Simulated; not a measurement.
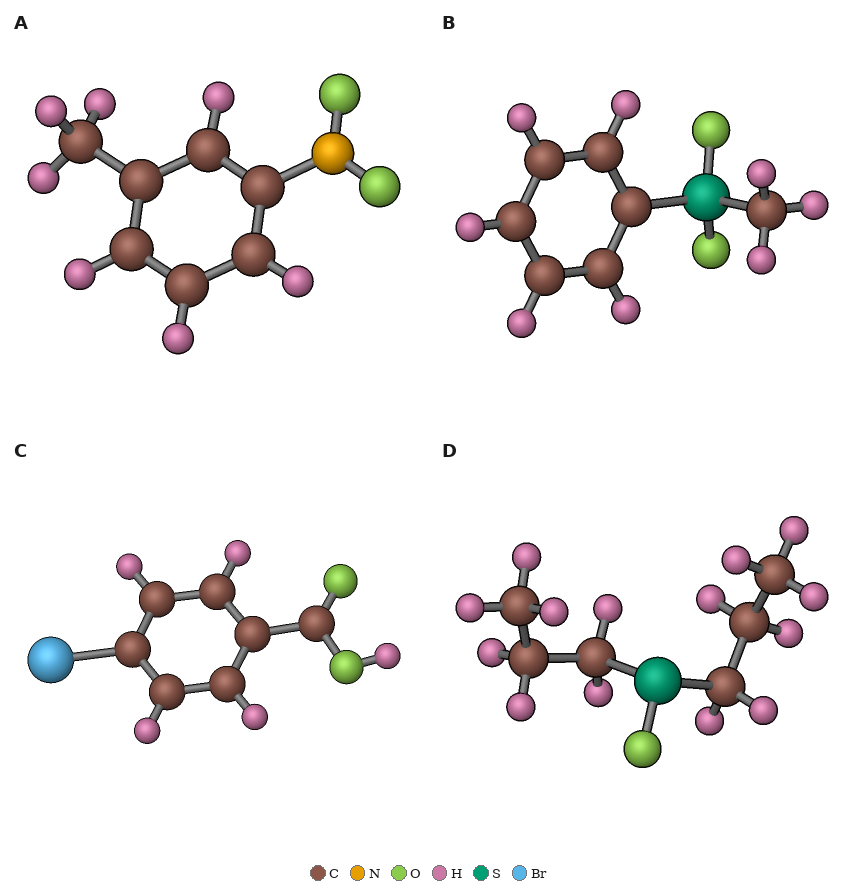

```sh
dft run in.yaml --threads 4 --pin off --events-out ev --progress --plain --max-ram 63488MiB --backend cuda --devices 0, --max-vram 37GiB
```

```yaml
crystal:
  periodic: [false, false, false]
  atoms:
    - {symbol: C, position_ang: [-1.515340, 0.093347, 2.437411]}
    - {symbol: C, position_ang: [-0.952502, -1.152757, 1.771987]}
    - {symbol: C, position_ang: [-1.355875, -1.308583, 0.315527]}
    - {symbol: S, position_ang: [-0.834775, 0.028132, -0.791562]}
    - {symbol: O, position_ang: [-1.322482, -0.350012, -2.143254]}
    - {symbol: C, position_ang: [0.938261, -0.340671, -0.775007]}
    - {symbol: C, position_ang: [1.663341, 0.505598, -1.807211]}
    - {symbol: C, position_ang: [1.681618, 1.988543, -1.477973]}
    - {symbol: H, position_ang: [-1.245428, 0.126324, 3.494791]}
    - {symbol: H, position_ang: [-2.606435, 0.112701, 2.370379]}
    - {symbol: H, position_ang: [-1.144023, 1.006601, 1.967651]}
    - {symbol: H, position_ang: [-1.304172, -2.041532, 2.306115]}
    - {symbol: H, position_ang: [0.137921, -1.168251, 1.862835]}
    - {symbol: H, position_ang: [-0.982238, -2.235130, -0.129767]}
    - {symbol: H, position_ang: [-2.444702, -1.304144, 0.208292]}
    - {symbol: H, position_ang: [1.035383, -1.407765, -0.996611]}
    - {symbol: H, position_ang: [1.309025, -0.145395, 0.236093]}
    - {symbol: H, position_ang: [1.191190, 0.338379, -2.779586]}
    - {symbol: H, position_ang: [2.688036, 0.130041, -1.889728]}
    - {symbol: H, position_ang: [0.671233, 2.401990, -1.436086]}
    - {symbol: H, position_ang: [2.156633, 2.174224, -0.510206]}
    - {symbol: H, position_ang: [2.235323, 2.548360, -2.234111]}
basis:
  gaussian: {orbitals: def2-TZVPP}
hamiltonian: {xc: lda}
output: {orbitals: {seedname: orbitals}}
```

> Which panel shows the molecule in this file?

D. The file holds C6H14OS, `CCCS(=O)CCC`.

Run times: 4 timed runs behind this (inputs of 15 to 22 atoms) took 2 to 35 s of wall time each, on one NVIDIA H100 GPU, with 2 to 4 threads of AMD EPYC 7R13. The hosts and some GPUs were shared, and the program was a development build.
